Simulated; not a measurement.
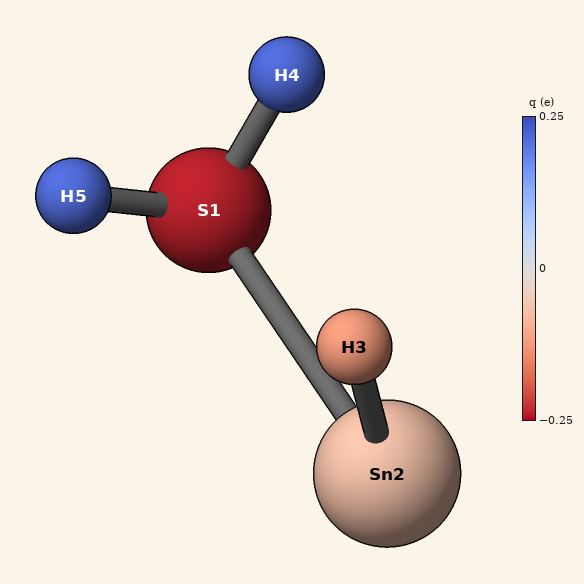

Atoms are coloured by their Mulliken charges. The species is neutral and a spin doublet. The geometry was computed by an optimisation with PBE0-D4/def2-TZVP. No frequency run is at hand to confirm it as a minimum. Method: UKS PBE0-D4/def2-TZVP, core potentials on Sn.

List the Mulliken charges.

```tsv
atom	value (e)
S1	−0.24
Sn2	−0.07
H3	−0.12
H4	0.21
H5	0.21
```

Mulliken values depend strongly on the basis set and can even reverse the polarity of a bond.

Time and hardware: a run of the PBE0-D4/def2-TZVP calculation behind this (5 atoms in its input) took 9.4 min of wall time on 2 threads of Arm Neoverse V2. The host was shared, and the program was a development build.
